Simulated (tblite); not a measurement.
**Geometry relaxation of GeP₂H₄F₂ (part 1 of 2)**

System: GeP₂H₄F₂, SMILES FP(F)[PH][GeH3].
Method: GFN2-xTB geometry optimisation, gas phase (tblite 0.8.0).

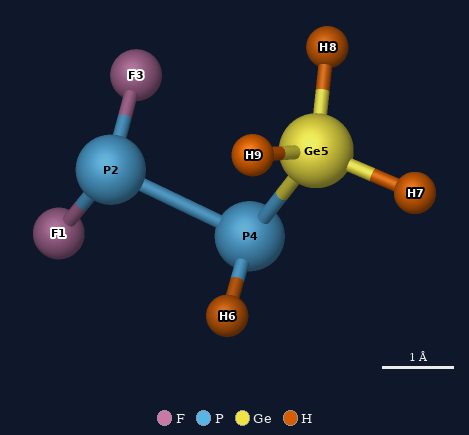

Figure 1. The input geometry (ball-and-stick view, seen at a tilt; atoms are numbered from 1 in the order of the input). Sticks mark near contacts.

### Input file
```
{"job": {"kind": "relax", "xc": "GFN2-xTB", "basis": "xTB"}, "charge": 0, "multiplicity": 1}
F      2.945500     0.537600     1.296500
P      1.418900    -0.266500     1.337800
F      1.960400    -1.576100     0.361400
P      0.590700     0.876800    -0.350600
Ge    -1.425100    -0.206400    -0.262100
H      0.146800     1.977400     0.484500
H     -2.436700     0.541700    -1.180500
H     -1.241800    -1.656300    -0.765600
H     -1.945100    -0.222200     1.189600
```

The first line tells a small driver script what to run in tblite; the rest is the geometry in Å.

Hardware: 1 CPU thread, shared host.

Launched with:
```bash
OMP_NUM_THREADS=1 python <driver script> task.json out
```

### The program's output
```
step      E/eV     max force
  0    -504.83549    2.614
  1    -505.01949    1.278
  2    -505.09898    0.982
  3    -505.11564    0.440
  4    -505.13839    0.280
  5    -505.15466    0.361
  6    -505.16085    0.241
  7    -505.16523    0.164
  8    -505.16745    0.165
  9    -505.16953    0.134
 10    -505.17057    0.090
 11    -505.17106    0.045
 12    -505.17130    0.048
 13    -505.17150    0.048
 14    -505.17167    0.040
 15    -505.17179    0.025
 16    -505.17186    0.030
 17    -505.17194    0.031
 18    -505.17204    0.038
 19    -505.17217    0.036
 20    -505.17226    0.026
 21    -505.17231    0.022
 22    -505.17235    0.024
 23    -505.17241    0.038
 24    -505.17251    0.046
 25    -505.17264    0.036
 26    -505.17272    0.023
 27    -505.17277    0.019
 28    -505.17281    0.025
 29    -505.17287    0.034
 30    -505.17296    0.034
 31    -505.17303    0.027
 32    -505.17307    0.013
 33    -505.17308    0.011
 34    -505.17310    0.015
 35    -505.17313    0.022
 36    -505.17317    0.030
 37    -505.17322    0.028
 38    -505.17326    0.015
 39    -505.17327    0.012
 40    -505.17329    0.011
 41    -505.17332    0.020
 42    -505.17336    0.027
 43    -505.17340    0.026
 44    -505.17343    0.014
 45    -505.17344    0.009
```

### Trajectory as extended XYZ (Å, eV, eV/Å), 46 frames, from step=0 to step=45
```
9
Properties=species:S:1:pos:R:3:forces:R:3 step=0 energy=-504.83549
F     2.9455    0.5376    1.2965   -1.6250  -0.8700   0.1740
P     1.4189   -0.2665    1.3378    2.1380  -0.2190  -1.4880
F     1.9604   -1.5761    0.3614   -0.6540   1.3580   1.0800
P     0.5907    0.8768   -0.3506    0.1630   0.5860   0.3780
Ge   -1.4251   -0.2064   -0.2621   -0.3710  -0.2350  -0.0300
H     0.1468    1.9774    0.4845    0.2360  -0.6710  -0.3030
H    -2.4367    0.5417   -1.1805    0.3990  -0.4160   0.4670
H    -1.2418   -1.6563   -0.7656   -0.2290   0.5820   0.2300
H    -1.9451   -0.2222    1.1896   -0.0570  -0.1140  -0.5090
9
Properties=species:S:1:pos:R:3:forces:R:3 step=1 energy=-505.01949
F     2.9223    0.5252    1.2990   -0.8970  -0.6040   0.0470
P     1.4494   -0.2696    1.3166    1.0410  -0.0380  -0.7410
F     1.9511   -1.5568    0.3769   -0.2900   0.8650   0.6020
P     0.5930    0.8852   -0.3452    0.0370   0.4060   0.0840
Ge   -1.4304   -0.2097   -0.2626   -0.1370  -0.0960   0.0230
H     0.1502    1.9679    0.4801    0.1970  -0.5240  -0.1540
H    -2.4310    0.5357   -1.1738    0.3290  -0.3610   0.3960
H    -1.2451   -1.6480   -0.7623   -0.2100   0.4670   0.1870
H    -1.9459   -0.2239    1.1823   -0.0710  -0.1150  -0.4450
9
Properties=species:S:1:pos:R:3:forces:R:3 step=2 energy=-505.09898
F     2.8910    0.5044    1.3007    0.4380  -0.0230  -0.0930
P     1.4860   -0.2711    1.2906   -0.8670   0.3000   0.3500
F     1.9408   -1.5268    0.3979    0.2690  -0.0960  -0.2200
P     0.5944    0.8992   -0.3420   -0.0410   0.0430  -0.3010
Ge   -1.4353   -0.2131   -0.2618    0.1860   0.0950   0.0890
H     0.1570    1.9499    0.4748    0.0940  -0.2170   0.1090
H    -2.4197    0.5234   -1.1603    0.1820  -0.2410   0.2490
H    -1.2523   -1.6320   -0.7559   -0.1620   0.2480   0.1070
H    -1.9483   -0.2278    1.1671   -0.1000  -0.1100  -0.2900
9
Properties=species:S:1:pos:R:3:forces:R:3 step=3 energy=-505.11564
F     2.8971    0.5050    1.2997    0.1150  -0.1450  -0.0510
P     1.4749   -0.2677    1.2954   -0.3840   0.2030   0.0700
F     1.9442   -1.5291    0.3946    0.1220   0.1230  -0.0190
P     0.5939    0.8991   -0.3454   -0.0060   0.0530  -0.2350
Ge   -1.4331   -0.2120   -0.2609    0.1570   0.0740   0.0700
H     0.1577    1.9482    0.4762    0.0870  -0.2110   0.0890
H    -2.4181    0.5212   -1.1581    0.1670  -0.2250   0.2340
H    -1.2538   -1.6299   -0.7550   -0.1540   0.2330   0.1030
H    -1.9493   -0.2288    1.1645   -0.1030  -0.1050  -0.2600
9
Properties=species:S:1:pos:R:3:forces:R:3 step=4 energy=-505.13839
F     2.9013    0.4985    1.2976   -0.1310  -0.1870   0.0080
P     1.4596   -0.2592    1.2976    0.0360   0.1020  -0.1900
F     1.9490   -1.5233    0.3943   -0.0260   0.2440   0.1350
P     0.5937    0.9026   -0.3545    0.0580  -0.0020  -0.1790
Ge   -1.4275   -0.2094   -0.2580    0.1760   0.0730   0.0470
H     0.1618    1.9381    0.4792    0.0460  -0.1150   0.1030
H    -2.4104    0.5111   -1.1475    0.0750  -0.1370   0.1400
H    -1.2605   -1.6191   -0.7503   -0.1150   0.1150   0.0620
H    -1.9535   -0.2333    1.1526   -0.1190  -0.0910  -0.1270
9
Properties=species:S:1:pos:R:3:forces:R:3 step=5 energy=-505.15466
F     2.9012    0.4866    1.2958   -0.1930  -0.1230   0.0560
P     1.4463   -0.2480    1.2943    0.2160   0.0360  -0.2870
F     1.9530   -1.5105    0.3979   -0.1040   0.1920   0.1620
P     0.5949    0.9072   -0.3675    0.1170  -0.0320  -0.1310
Ge   -1.4182   -0.2054   -0.2539    0.2090   0.0740   0.0370
H     0.1675    1.9239    0.4841    0.0070  -0.0060   0.1100
H    -2.3999    0.4968   -1.1326   -0.0590  -0.0060  -0.0020
H    -1.2705   -1.6043   -0.7437   -0.0570  -0.0640  -0.0020
H    -1.9606   -0.2402    1.1366   -0.1360  -0.0710   0.0570
9
Properties=species:S:1:pos:R:3:forces:R:3 step=6 energy=-505.16085
F     2.8986    0.4796    1.2959   -0.1000  -0.0410   0.0630
P     1.4431   -0.2423    1.2887    0.1220   0.0370  -0.2050
F     1.9533   -1.5023    0.4018   -0.0800   0.0660   0.0910
P     0.5972    0.9092   -0.3752    0.1270   0.0150  -0.1010
Ge   -1.4110   -0.2026   -0.2514    0.1710   0.0530   0.0330
H     0.1703    1.9172    0.4878    0.0090   0.0100   0.0820
H    -2.3962    0.4904   -1.1260   -0.0960   0.0430  -0.0510
H    -1.2759   -1.5987   -0.7408   -0.0300  -0.1260  -0.0250
H    -1.9659   -0.2444    1.1303   -0.1250  -0.0580   0.1150
9
Properties=species:S:1:pos:R:3:forces:R:3 step=7 energy=-505.16523
F     2.8956    0.4743    1.2971    0.0300   0.0390   0.0560
P     1.4421   -0.2374    1.2815   -0.0360   0.0520  -0.0700
F     1.9522   -1.4960    0.4057   -0.0300  -0.0730  -0.0040
P     0.6014    0.9112   -0.3827    0.1130   0.0980  -0.0670
Ge   -1.4025   -0.1996   -0.2490    0.0660   0.0070   0.0220
H     0.1726    1.9126    0.4919    0.0290  -0.0080   0.0300
H    -2.3956    0.4868   -1.1224   -0.0750   0.0500  -0.0490
H    -1.2802   -1.5975   -0.7393   -0.0110  -0.1220  -0.0250
H    -1.9721   -0.2485    1.1282   -0.0880  -0.0430   0.1070
9
Properties=species:S:1:pos:R:3:forces:R:3 step=8 energy=-505.16745
F     2.8948    0.4727    1.2988    0.0740   0.0620   0.0490
P     1.4411   -0.2342    1.2768   -0.0870   0.0470  -0.0060
F     1.9511   -1.4945    0.4075   -0.0090  -0.1130  -0.0370
P     0.6056    0.9138   -0.3875    0.0840   0.1350  -0.0440
Ge   -1.3973   -0.1981   -0.2475   -0.0180  -0.0280   0.0090
H     0.1741    1.9106    0.4945    0.0450  -0.0210  -0.0020
H    -2.3969    0.4863   -1.1220   -0.0330   0.0320  -0.0210
H    -1.2823   -1.5995   -0.7392   -0.0040  -0.0810  -0.0120
H    -1.9767   -0.2512    1.1296   -0.0510  -0.0330   0.0650
9
Properties=species:S:1:pos:R:3:forces:R:3 step=9 energy=-505.16953
F     2.8953    0.4725    1.3016    0.0660   0.0550   0.0400
P     1.4391   -0.2304    1.2717   -0.0690   0.0250   0.0190
F     1.9496   -1.4954    0.4086   -0.0090  -0.0960  -0.0370
P     0.6113    0.9189   -0.3929    0.0310   0.1280  -0.0230
Ge   -1.3927   -0.1972   -0.2459   -0.0840  -0.0530  -0.0060
H     0.1763    1.9086    0.4970    0.0540  -0.0190  -0.0220
H    -2.3990    0.4867   -1.1221    0.0160   0.0040   0.0160
H    -1.2842   -1.6034   -0.7394    0.0000  -0.0220   0.0080
H    -1.9820   -0.2544    1.1325   -0.0060  -0.0220   0.0050
9
Properties=species:S:1:pos:R:3:forces:R:3 step=10 energy=-505.17057
F     2.8963    0.4734    1.3039    0.0290   0.0300   0.0340
P     1.4374   -0.2281    1.2690   -0.0190   0.0060   0.0040
F     1.9483   -1.4975    0.4087   -0.0200  -0.0490  -0.0160
P     0.6150    0.9238   -0.3962   -0.0120   0.0730  -0.0160
Ge   -1.3917   -0.1977   -0.2453   -0.0770  -0.0450  -0.0120
H     0.1784    1.9076    0.4980    0.0480   0.0020  -0.0140
H    -2.4000    0.4872   -1.1222    0.0340  -0.0090   0.0310
H    -1.2852   -1.6061   -0.7394    0.0010   0.0080   0.0170
H    -1.9850   -0.2565    1.1345    0.0160  -0.0170  -0.0270
9
Properties=species:S:1:pos:R:3:forces:R:3 step=11 energy=-505.17106
F     2.8972    0.4744    1.3057   -0.0010   0.0100   0.0270
P     1.4366   -0.2270    1.2676    0.0140   0.0000  -0.0170
F     1.9472   -1.4992    0.4086   -0.0280  -0.0120   0.0000
P     0.6165    0.9273   -0.3980   -0.0350   0.0140  -0.0150
Ge   -1.3927   -0.1988   -0.2452   -0.0350  -0.0240  -0.0090
H     0.1803    1.9072    0.4982    0.0370   0.0250   0.0030
H    -2.3999    0.4873   -1.1216    0.0260  -0.0090   0.0260
H    -1.2856   -1.6074   -0.7392    0.0010   0.0110   0.0160
H    -1.9861   -0.2578    1.1349    0.0210  -0.0150  -0.0320
9
Properties=species:S:1:pos:R:3:forces:R:3 step=12 energy=-505.17130
F     2.8976    0.4749    1.3070   -0.0130  -0.0010   0.0210
P     1.4364   -0.2265    1.2667    0.0190   0.0010  -0.0250
F     1.9463   -1.5002    0.4085   -0.0270   0.0040   0.0050
P     0.6165    0.9292   -0.3991   -0.0400  -0.0200  -0.0120
Ge   -1.3938   -0.1997   -0.2453    0.0030  -0.0060  -0.0040
H     0.1819    1.9074    0.4984    0.0280   0.0370   0.0120
H    -2.3993    0.4871   -1.1208    0.0110  -0.0030   0.0150
H    -1.2858   -1.6076   -0.7387    0.0020   0.0020   0.0110
H    -1.9862   -0.2587    1.1344    0.0170  -0.0140  -0.0230
9
Properties=species:S:1:pos:R:3:forces:R:3 step=13 energy=-505.17150
F     2.8977    0.4753    1.3084   -0.0160  -0.0060   0.0120
P     1.4363   -0.2259    1.2656    0.0090   0.0050  -0.0210
F     1.9450   -1.5009    0.4085   -0.0210   0.0100   0.0030
P     0.6156    0.9304   -0.4003   -0.0340  -0.0340  -0.0050
Ge   -1.3945   -0.2006   -0.2455    0.0300   0.0070   0.0010
H     0.1838    1.9082    0.4987    0.0220   0.0370   0.0120
H    -2.3985    0.4868   -1.1197   -0.0050   0.0040   0.0020
H    -1.2859   -1.6076   -0.7381    0.0040  -0.0090   0.0050
H    -1.9859   -0.2597    1.1334    0.0110  -0.0140  -0.0080
9
Properties=species:S:1:pos:R:3:forces:R:3 step=14 energy=-505.17167
F     2.8977    0.4756    1.3099   -0.0140  -0.0080   0.0010
P     1.4363   -0.2253    1.2642   -0.0100   0.0060  -0.0080
F     1.9435   -1.5014    0.4085   -0.0120   0.0120  -0.0030
P     0.6142    0.9310   -0.4015   -0.0190  -0.0280   0.0040
Ge   -1.3947   -0.2012   -0.2456    0.0380   0.0120   0.0040
H     0.1860    1.9096    0.4993    0.0190   0.0280   0.0040
H    -2.3978    0.4866   -1.1187   -0.0150   0.0080  -0.0070
H    -1.2860   -1.6078   -0.7374    0.0060  -0.0160  -0.0010
H    -1.9855   -0.2610    1.1323    0.0060  -0.0130   0.0060
9
Properties=species:S:1:pos:R:3:forces:R:3 step=15 energy=-505.17179
F     2.8974    0.4757    1.3111   -0.0120  -0.0090  -0.0080
P     1.4360   -0.2247    1.2631   -0.0230   0.0040   0.0070
F     1.9421   -1.5017    0.4084   -0.0050   0.0110  -0.0070
P     0.6129    0.9310   -0.4023    0.0000  -0.0090   0.0100
Ge   -1.3941   -0.2015   -0.2456    0.0240   0.0070   0.0030
H     0.1880    1.9111    0.4997    0.0180   0.0140  -0.0080
H    -2.3977    0.4866   -1.1182   -0.0140   0.0060  -0.0080
H    -1.2859   -1.6084   -0.7369    0.0080  -0.0130  -0.0030
H    -1.9851   -0.2622    1.1317    0.0040  -0.0120   0.0120
9
Properties=species:S:1:pos:R:3:forces:R:3 step=16 energy=-505.17186
F     2.8970    0.4756    1.3116   -0.0110  -0.0080  -0.0120
P     1.4355   -0.2243    1.2625   -0.0250   0.0000   0.0160
F     1.9411   -1.5017    0.4082   -0.0030   0.0110  -0.0080
P     0.6122    0.9308   -0.4025    0.0140   0.0080   0.0100
Ge   -1.3934   -0.2016   -0.2456    0.0030   0.0000   0.0010
H     0.1896    1.9124    0.4998    0.0170   0.0050  -0.0140
H    -2.3979    0.4868   -1.1180   -0.0070   0.0010  -0.0030
H    -1.2857   -1.6090   -0.7367    0.0090  -0.0060  -0.0020
H    -1.9848   -0.2631    1.1317    0.0050  -0.0110   0.0120
9
Properties=species:S:1:pos:R:3:forces:R:3 step=17 energy=-505.17194
F     2.8963    0.4754    1.3119   -0.0120  -0.0070  -0.0120
P     1.4346   -0.2240    1.2624   -0.0200  -0.0050   0.0190
F     1.9402   -1.5014    0.4079   -0.0040   0.0110  -0.0070
P     0.6118    0.9308   -0.4025    0.0240   0.0180   0.0060
Ge   -1.3928   -0.2016   -0.2455   -0.0170  -0.0060  -0.0010
H     0.1912    1.9137    0.4996    0.0130   0.0010  -0.0170
H    -2.3983    0.4870   -1.1180    0.0010  -0.0050   0.0040
H    -1.2853   -1.6098   -0.7366    0.0090   0.0030  -0.0010
H    -1.9843   -0.2641    1.1320    0.0060  -0.0100   0.0090
9
Properties=species:S:1:pos:R:3:forces:R:3 step=18 energy=-505.17204
F     2.8951    0.4749    1.3120   -0.0130  -0.0060  -0.0080
P     1.4329   -0.2237    1.2625   -0.0100  -0.0110   0.0170
F     1.9387   -1.5007    0.4073   -0.0070   0.0100  -0.0040
P     0.6116    0.9310   -0.4024    0.0300   0.0230  -0.0020
Ge   -1.3921   -0.2018   -0.2455   -0.0330  -0.0100  -0.0020
H     0.1940    1.9157    0.4989    0.0070  -0.0010  -0.0160
H    -2.3987    0.4872   -1.1178    0.0080  -0.0120   0.0110
H    -1.2845   -1.6108   -0.7364    0.0100   0.0140   0.0000
H    -1.9835   -0.2658    1.1325    0.0080  -0.0080   0.0040
9
Properties=species:S:1:pos:R:3:forces:R:3 step=19 energy=-505.17217
F     2.8931    0.4741    1.3121   -0.0110  -0.0030  -0.0010
P     1.4305   -0.2235    1.2629    0.0020  -0.0130   0.0090
F     1.9366   -1.4995    0.4065   -0.0110   0.0040   0.0000
P     0.6120    0.9316   -0.4023    0.0290   0.0170  -0.0100
Ge   -1.3917   -0.2022   -0.2455   -0.0350  -0.0080  -0.0010
H     0.1978    1.9183    0.4978   -0.0030   0.0010  -0.0120
H    -2.3992    0.4871   -1.1174    0.0110  -0.0170   0.0150
H    -1.2832   -1.6117   -0.7362    0.0100   0.0230   0.0000
H    -1.9823   -0.2683    1.1331    0.0080  -0.0050   0.0000
9
Properties=species:S:1:pos:R:3:forces:R:3 step=20 energy=-505.17226
F     2.8914    0.4733    1.3121   -0.0060   0.0000   0.0060
P     1.4285   -0.2234    1.2633    0.0080  -0.0090  -0.0010
F     1.9347   -1.4985    0.4058   -0.0120  -0.0040   0.0010
P     0.6127    0.9324   -0.4025    0.0170   0.0040  -0.0120
Ge   -1.3919   -0.2026   -0.2454   -0.0180   0.0000   0.0020
H     0.2009    1.9204    0.4967   -0.0110   0.0040  -0.0080
H    -2.3993    0.4867   -1.1167    0.0060  -0.0160   0.0120
H    -1.2821   -1.6120   -0.7360    0.0110   0.0230  -0.0020
H    -1.9812   -0.2704    1.1336    0.0060  -0.0030   0.0010
9
Properties=species:S:1:pos:R:3:forces:R:3 step=21 energy=-505.17231
F     2.8904    0.4729    1.3123   -0.0010   0.0010   0.0100
P     1.4276   -0.2235    1.2636    0.0050  -0.0040  -0.0060
F     1.9335   -1.4980    0.4055   -0.0110  -0.0100   0.0010
P     0.6134    0.9329   -0.4028    0.0050  -0.0050  -0.0090
Ge   -1.3923   -0.2027   -0.2453    0.0030   0.0080   0.0060
H     0.2022    1.9214    0.4960   -0.0130   0.0050  -0.0070
H    -2.3993    0.4862   -1.1161   -0.0020  -0.0110   0.0060
H    -1.2813   -1.6116   -0.7359    0.0110   0.0180  -0.0050
H    -1.9806   -0.2715    1.1338    0.0040  -0.0020   0.0030
9
Properties=species:S:1:pos:R:3:forces:R:3 step=22 energy=-505.17235
F     2.8899    0.4727    1.3125    0.0030   0.0010   0.0110
P     1.4271   -0.2237    1.2636    0.0000   0.0010  -0.0080
F     1.9327   -1.4980    0.4053   -0.0090  -0.0140   0.0000
P     0.6139    0.9332   -0.4031   -0.0050  -0.0080  -0.0030
Ge   -1.3925   -0.2027   -0.2452    0.0190   0.0130   0.0080
H     0.2026    1.9220    0.4954   -0.0120   0.0030  -0.0090
H    -2.3993    0.4856   -1.1155   -0.0090  -0.0070   0.0020
H    -1.2807   -1.6110   -0.7360    0.0100   0.0120  -0.0060
H    -1.9802   -0.2722    1.1339    0.0030  -0.0020   0.0060
9
Properties=species:S:1:pos:R:3:forces:R:3 step=23 energy=-505.17241
F     2.8891    0.4724    1.3132    0.0070   0.0000   0.0110
P     1.4264   -0.2239    1.2635   -0.0070   0.0060  -0.0080
F     1.9311   -1.4983    0.4050   -0.0050  -0.0150  -0.0010
P     0.6147    0.9334   -0.4038   -0.0170  -0.0080   0.0040
Ge   -1.3925   -0.2023   -0.2447    0.0330   0.0160   0.0100
H     0.2031    1.9231    0.4943   -0.0080  -0.0010  -0.0120
H    -2.3995    0.4845   -1.1147   -0.0160   0.0000  -0.0030
H    -1.2794   -1.6097   -0.7362    0.0110   0.0030  -0.0080
H    -1.9794   -0.2733    1.1344    0.0020   0.0000   0.0080
9
Properties=species:S:1:pos:R:3:forces:R:3 step=24 energy=-505.17251
F     2.8876    0.4718    1.3145    0.0120  -0.0050   0.0090
P     1.4249   -0.2242    1.2633   -0.0140   0.0110  -0.0060
F     1.9281   -1.4989    0.4045    0.0010  -0.0140  -0.0010
P     0.6158    0.9338   -0.4048   -0.0280  -0.0040   0.0100
Ge   -1.3919   -0.2014   -0.2437    0.0420   0.0160   0.0090
H     0.2040    1.9252    0.4919   -0.0030  -0.0070  -0.0150
H    -2.4002    0.4827   -1.1133   -0.0220   0.0070  -0.0070
H    -1.2768   -1.6075   -0.7368    0.0110  -0.0070  -0.0100
H    -1.9779   -0.2755    1.1354    0.0020   0.0020   0.0090
```

Time and hardware: the GFN2-xTB geometry optimisation behind this (9 atoms in its input) needed 0.2 s (wall time) on one thread of Intel Xeon Platinum 8488C, with a peak memory of 0.18 GiB. The machine was shared, so the time is rough.
